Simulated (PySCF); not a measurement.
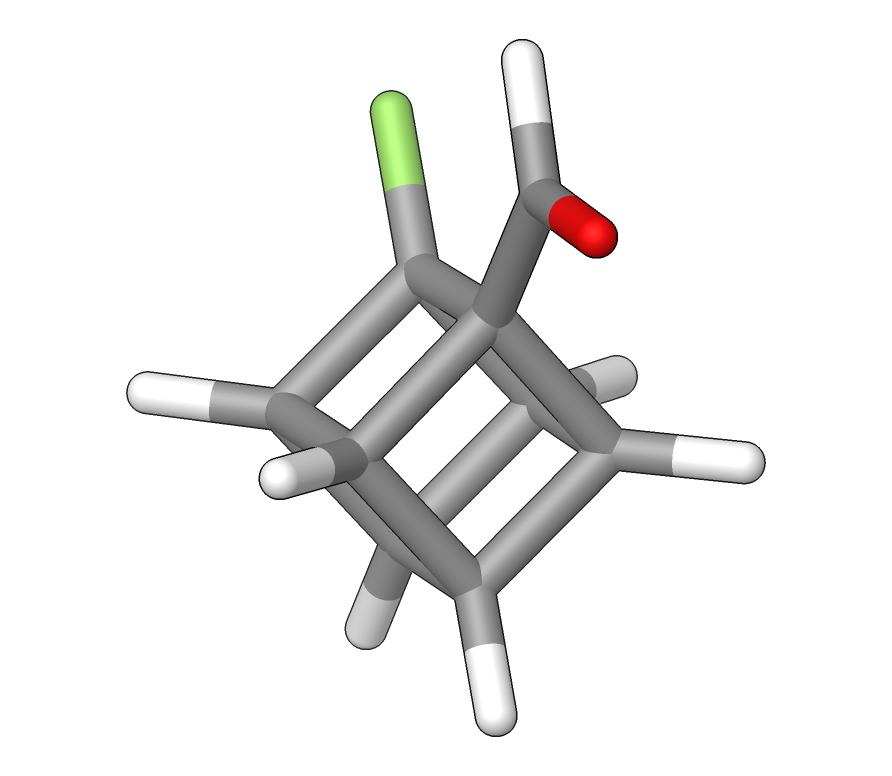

The picture shows a molecular structure as a stick model. Colours: oxygen red, carbon grey, fluorine green, hydrogen white.

The geometry was computed by an optimisation with GFN2-xTB. No frequency run is at hand to confirm it as a minimum.

Which formula does it have?

Answer. C₉H₇FO, 18 atoms: 9 carbon, 7 hydrogen, 1 fluorine and 1 oxygen.

Count the bonded pairs by element.

Answer. 13 C–C, 7 C–H, 1 C–O, 1 C–F.

More results for the same structure follow; atom numbers are the same in all pictures, views and colours differ.

## Symmetry

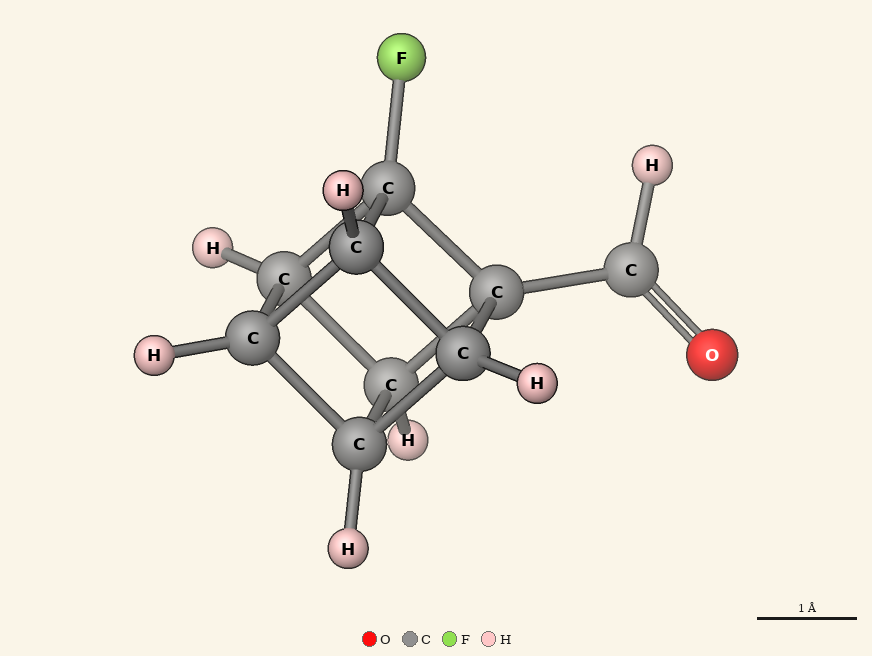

Distant atoms are faded towards the background colour. No frequency run is at hand to confirm it as a minimum. Masses are those of the most abundant isotopes; constants are for the rigid equilibrium geometry.

Classify the rotor and give the rotational constants (MHz).

Answer. An asymmetric top (Cs): A = 1920, B = 1288, C = 992 MHz. Ray's parameter κ is −0.36, nearer the prolate limit.

## Electronic properties

No frequency run is at hand to confirm it as a minimum. Method: PBE0/pcSseg-1, gas phase (PySCF 2.14.0).

What does the calculation give?

- dipole moment: 3.02 D
- HOMO energy (Kohn–Sham orbital): −7.18 eV
- LUMO energy (Kohn–Sham orbital): −1.11 eV
- HOMO–LUMO gap: 6.08 eV

## NMR shielding

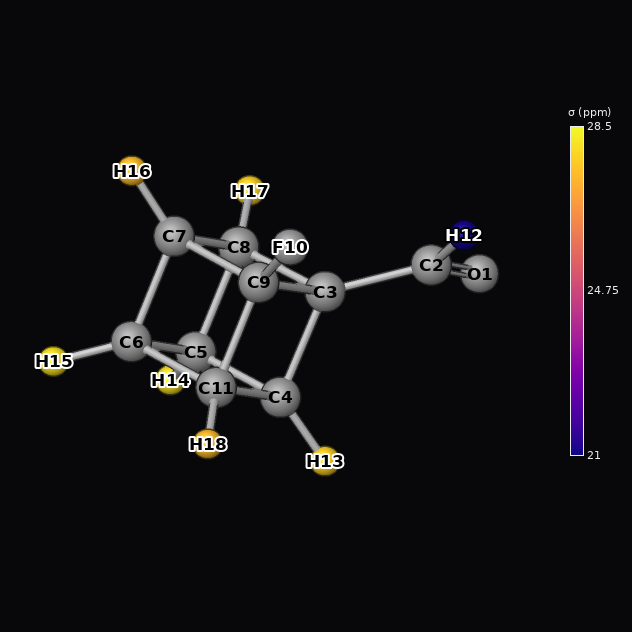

Atoms are coloured by their isotropic NMR shieldings (H only, the others grey). No frequency run is at hand to confirm it as a minimum. Properties computed with GIAO PBE0/pcSseg-1 NMR shielding, non-relativistic, gas phase (PySCF 2.14.0).

List the isotropic NMR shieldings of the H atoms.

```tsv
atom	σ (ppm)
H12	21.06
H13	27.78
H14	28.08
H15	28.07
H16	27.46
H17	27.78
H18	27.46
```

## Charges

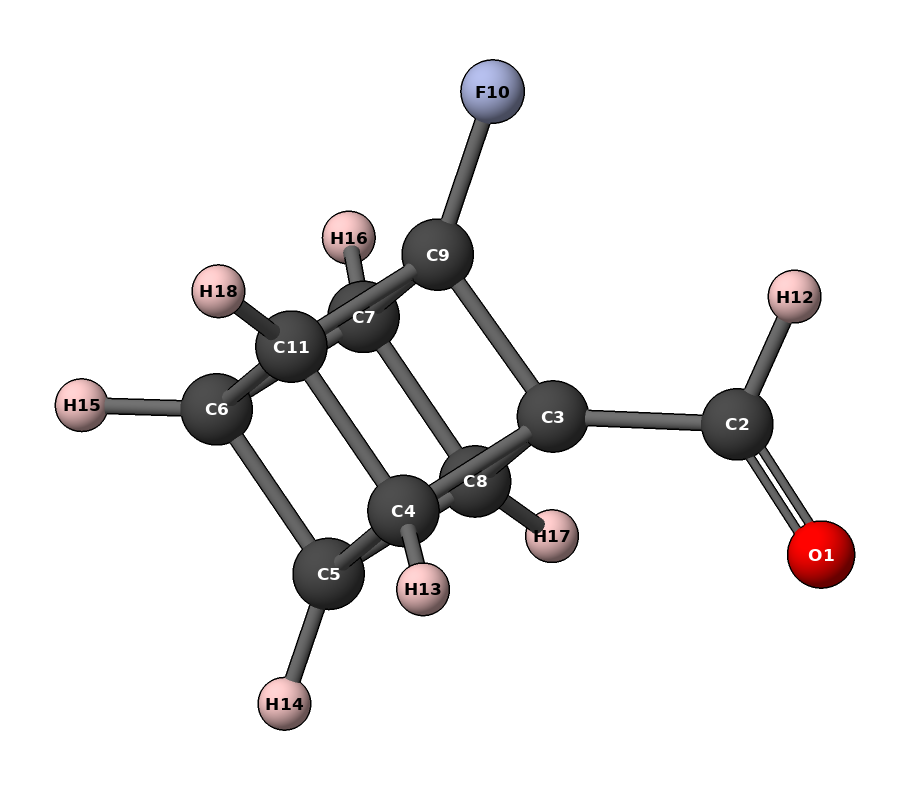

The questions are on ESP-fitted charges. No frequency run is at hand to confirm it as a minimum. Properties computed with PBE0/pcSseg-1, gas phase (PySCF 2.14.0).

Which atom carries the highest charge (most positive or least negative)?

Answer. C2 (0.37 e).

And the lowest?

Answer. O1 (−0.44 e).

List the ESP-fitted charges.

| atom | value (e) |
| --- | --- |
| O1 | −0.44 |
| C2 | 0.37 |
| C3 | 0.12 |
| C4 | −0.21 |
| C5 | 0.05 |
| C6 | −0.07 |
| C7 | −0.08 |
| C8 | −0.21 |
| C9 | 0.22 |
| F10 | −0.24 |
| C11 | −0.07 |
| H12 | 0.00 |
| H13 | 0.13 |
| H14 | 0.05 |
| H15 | 0.06 |
| H16 | 0.09 |
| H17 | 0.12 |
| H18 | 0.09 |

The PBE0/pcSseg-1 NMR shielding run behind this (18 atoms in its input) took 42 s on one thread (processor not recorded).
